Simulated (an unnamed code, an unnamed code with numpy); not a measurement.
# Ba2SeS (invented, alpha-NaFeO2 type): doping and the phonons, part 3 of 3

Wanted: phonon shifts of Ba2SeS (invented, alpha-NaFeO2 type) against carrier density. The cell was relaxed beforehand at this level; its volume lies 1.0 % over that of the starting entry.

unnamed code; DFT PBE, scalar-relativistic, plane waves, PAW.

So far. Step 9 (Self-consistent run, charge 0 e/cell): At this level the gap is 2.11 eV on the k-mesh of the self-consistent run, which can miss the band edges. The relaxed cell has a = 4.624, c = 22.679 Å (conventional setting).

## (16) Phonons, charge 0.4 e/cell

The input, input.yaml:

```yaml
crystal:
  lattice:
    - [2.3119980058, 1.3348325036, 7.5597139869]
    - [-2.3119980058, 1.3348325036, 7.5597139869]
    - [0.0, -2.6696655094, 7.5597138982]
  atoms:
    - { symbol: S, position: [1.0, 0.0, 0.0] }
    - { symbol: Se, position: [0.5, 0.5, 0.5] }
    - { symbol: Ba, position: [0.252753963, 0.252753963, 0.252753963] }
    - { symbol: Ba, position: [0.747246037, 0.747246037, 0.747246037] }
total_charge: 0.4
kpoints:
  mp_grid: { grid: [9, 9, 9] }
hamiltonian:
  xc: pbe
scf:
  occupations: { method: fermi_dirac, width: 0.05 }
  n_extra_bands: 10
output:
  eigenvalues: true
phonons:
  method: dfpt
```

On the command line:

```sh
$ dft run input.yaml --threads 4 --pin off --max-ram 8192MiB --backend cpu --events-out ev --progress --plain --runs-dir out
```

Numbers of over 12 decimals in the logs are rounded to 6 here.

Output:

```text
[...]
Crystal: 4 atoms, lattice volume = 139.982 Å³
Basis set: ecut = 420 eV, 2743 PW (Γ), exchange–correlation on 108×108×108 points (8 copies of the dense FFT grid, shifted against one another)
Bands: 31, of which v1, the nominal top of the filled ones, is band 21 counted from 1 (20 counted from 0)
Symmetry: 12 space group operations
k-points: 205 of 729 (irreducible under 2 space group operations, time reversal used)
[...]
k-point 1: bands = [... 17 lower, 4.9354, 5.4657, 5.7349, 5.7726, 9.6271, 9.6731, 10.0216, 10.0305, ... 6 higher]
  k-point 2: bands = [... 17 lower, 4.9699, 5.1802, 5.5310, 5.6166, 9.3926, 10.2341, 10.4511, 10.6486, ... 6 higher]
  k-point 204: bands = [... 17 lower, 5.0708, 5.3192, 5.4955, 5.4979, 9.4647, 9.8913, 10.4646, 10.6598, ... 6 higher]
[...]
ASR residual: 5.610e-5 → 0.000e0 eV/Å²; symmetrization residual: 1.390e-5 eV/Å²
  ASR residual per site (eV/Å²): 5.61e-5 4.96e-5 4.44e-6 4.44e-6
[...]
[key lines of the parts left out:]
SCF converged after 13 iterations
Free energy (F): -18280.950990 eV
Fermi energy:    5.673403 eV
```

It took 1.8 min on 4 threads of AMD EPYC 9R45, shared host; peak memory 3.2 GiB.

## (17) The series

This step: DFT PBE, scalar-relativistic, plane waves, PAW (unnamed code with numpy post-processing).

At the cell of the ground state; adiabatic phonons, no LO-TO term. Series, by row:

```
cell charge x on a uniform background (positive: holes) (e/cell)  carriers (cm^-3)  pressure change (GPa)  gap between the band sets (eV)  Fermi level - valence top (eV)  largest force component (eV/Å)  highest Γ mode (cm⁻¹)  lowest optical Γ mode (cm⁻¹)  lowest mode off Γ (cm⁻¹)
                                                            -0.4           2.86e21                 -2.496                           2.077                           2.667                            0.03                  180.9                          71.1                         -
                                                           -0.16           1.14e21                 -1.028                           2.098                           2.405                          0.0101                    182                          69.4                         -
                                                           -0.04           2.86e20                 -0.264                           2.109                           2.204                          0.0022                  182.4                          68.5                         -
                                                               0                 0                      0                           2.113                               -                         1.00e-4                  182.4                          68.2                         -
                                                            0.04           2.86e20                  0.208                           2.139                          -0.012                          0.0211                  181.8                          68.5                         -
                                                            0.16           1.14e21                  0.831                           2.211                         -0.1007                           0.067                  180.1                          69.6                         -
                                                             0.4           2.86e21                  2.063                           2.345                         -0.1681                          0.1217                  176.4                          71.4                         -
```

The frequency by cell charge x on a uniform background (positive: holes):

```
cell charge x on a uniform background (positive: holes) (e/cell)  highest Γ mode (cm⁻¹)  lowest optical Γ mode (cm⁻¹)
                                                          -0.400                    181                          71.1
                                                          -0.160                    182                          69.4
                                                          -0.040                    182                          68.5
                                                           0.000                    182                          68.2
                                                           0.040                    182                          68.5
                                                           0.160                    180                          69.6
                                                           0.400                    176                          71.4
```

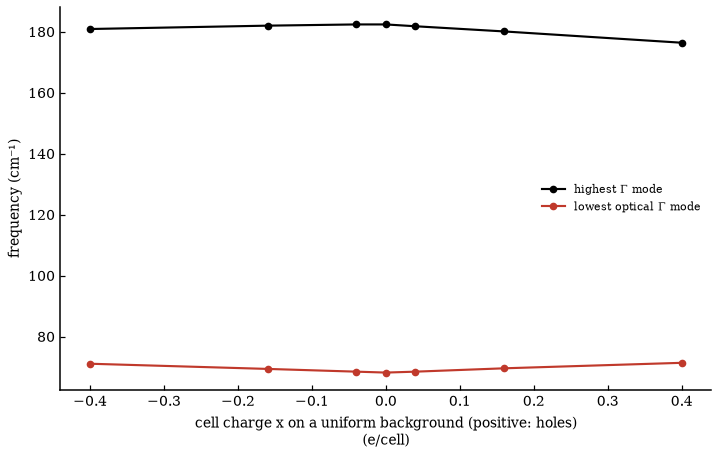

Frequency, plotted against cell charge x on a uniform background (positive: holes).

## (18) Summary of results

| Property | Result |
| --- | --- |
| cell charge x on a uniform background (positive: holes) (e/cell), first and last | -0.4 and 0.4 |
| pressure change (GPa), first and last | -2.496 and 2.063 |
| gap between the band sets (eV), first and last | 2.077 and 2.345 |
| Fermi level - valence top (eV), first and last | 2.667 and -0.1681 |
| largest force component (eV/Å), first and last | 0.03 and 0.1217 |
| highest Γ mode (cm⁻¹), first and last | 180.9 and 176.4 |
| lowest optical Γ mode (cm⁻¹), first and last | 71.1 and 71.4 |

In words: With electrons at 2.9e21 cm⁻³ the highest zone-centre frequency falls by 0.8 %. With holes at 2.9e21 cm⁻³ the highest zone-centre frequency falls by 3.3 %. The highest zone-centre frequency goes from 182 to 176 cm⁻¹ at the last point. Frequencies are ranked by size, not followed by pattern, so where modes cross a single mode can soften far more than these figures show. In the members of the series only the zone centre was solved for the phonons. The ions stay at the places of the neutral crystal. The added charge is neutralised by a uniform background, so no dopant atoms are present, and the pressure of such a cell depends on that convention. Spin–orbit coupling is left out, which can shift and split bands of the heavier elements. The structure was built on a prototype and is not known to exist; its stability against other structures was not tested.

[Launcher and loader lines and one remark on files are left out of these logs.]

[Logs are printed without paths, hosts, clocks, repeated set-up lines and the standing remarks that a program may print on its own settings, such as how far it seeks lower states.]

[Hosts, paths, dates, database ids (printed as entryN), source tags and the programs' standing remarks are cut or masked in the printed files.]
